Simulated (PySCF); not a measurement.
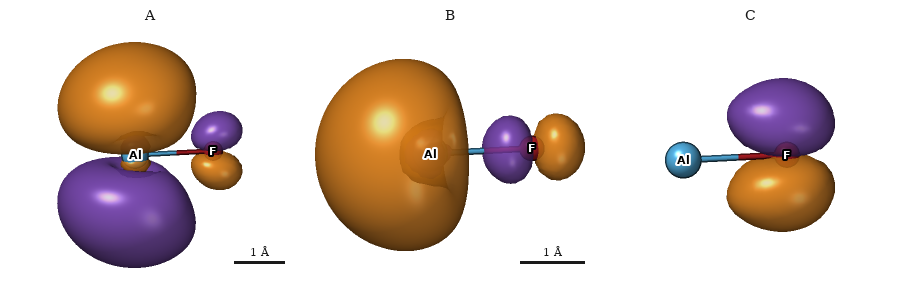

Figure 1: AlF (charge +1, doublet). Three frontier α-spin orbitals, each drawn at the value that holds 80 % of its norm (orange and purple are the two phases), in no order; of a degenerate pair one member is drawn.

Level of theory: PBE0/pcseg-1, non-relativistic, at a bond length of 1.637 Å in PySCF.

**Name the orbitals and rank them from lowest to highest energy.**

Orbital C: π, occupied in this spin, −18.58 eV; mainly on F (95 %).
Orbital B: σ, occupied in this spin, −15.90 eV; mainly on Al (90 %).
Orbital A: π, empty in this spin, −8.67 eV; mainly on Al (95 %).
